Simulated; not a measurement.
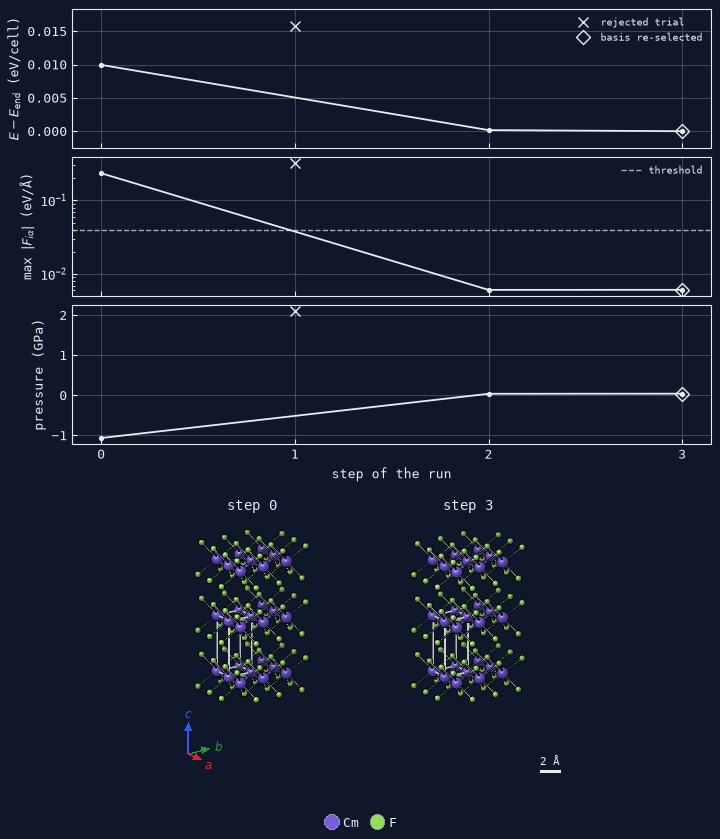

First and last geometry of a relaxation of crystalline CmF$_{2}$ (built on the CdI2 type) (coarse preliminary run), with the history of the run. A ball-and-stick model of the cell of the calculation, repeated 2 × 2 × 2 with one cell outlined, seen slightly off an axis.

Computed with DFT PBE+U, scalar-relativistic, plane waves, PAW.

Input
```yaml
crystal:
  lattice:
    - [3.5366253007, 0.0, 0.0]
    - [-1.7683126504, 3.0628073541, 0.0]
    - [0.0, 0.0, 5.7053106266]
  atoms:
    - { symbol: Cm, position: [0.0, 0.0, 0.0], spin: 7.45 }
    - { symbol: F, position: [0.3333333333, 0.6666666667, 0.252] }
    - { symbol: F, position: [0.6666666667, 0.3333333333, 0.748] }
basis:
  ecutwfc: 420
  ecutrho_ratio: 4
kpoints:
  mp_grid: { grid: [6, 6, 4] }
hamiltonian:
  xc: pbe
  hubbard: { sites: [{ species: Cm, l: f, u_eff: 4.0 }] }
scf:
  occupations: { method: gaussian, width: 0.05 }
  lower_state_search: "off"
output:
  forces: true
  stress: true
  eigenvalues: true
  populations: true
magnetization:
  spin_polarized: true
relax:
  f_tol: 0.04
  max_steps: 40
  cell: { stress_tol: 0.4, fix: [volume] }
checkpoint:
  read: start.run
  write: ck
  compress: false
  write_wavefunctions: false
  write_every: 100000
```

Command:
```bash
dft run input.yaml --threads 2 --pin off --max-ram 3072MiB --backend cpu --events-out ev --progress --plain --runs-dir out
```

What do the curves and the structures tell?

Answer. It converged. The energy falls by 10.0 meV per cell of the calculation in 1 accepted move (3 points after the start). The largest force component goes from 0.23 to 0.0061 eV/Å. Pressure: −1.06 GPa at the start and 0.04 GPa at the end. The line search rejected the trial step at point 1 of the run. The SCF was repeated once at an unchanged geometry on a basis and grid sized afresh for the cell, which shifted the energy by 0.2 meV per cell of the calculation at most. The largest moves relative to the cell, 0.035 Å, are those of F2 and F3. F3 goes along +c. Cm stays in place. The drawn cell changes at constant volume: a = b 3.537 → 3.550 Å (+0.4 %), c 5.705 → 5.662 Å (−0.8 %). Among the contacts that change: Cm1–F2 2.497 → 2.478 Å. The space group stays P-3m1 (No. 164). The run may lie on a higher electronic state than the lowest, so the end point isn't shown to be the ground-state structure. Cost: 7.1 s on 2 threads of Arm Neoverse V2 (shared host), peak memory 0.4 GiB.

```tsv
step	E − E(0), meV/atom	largest force component, eV/Å	pressure, GPa	note
0	0.00	0.2344	-1.06	
1	1.96	0.3207	2.10	rejected
2	-3.26	0.0061	0.04	
3	-3.32	0.0061	0.04	same geometry, new basis
```
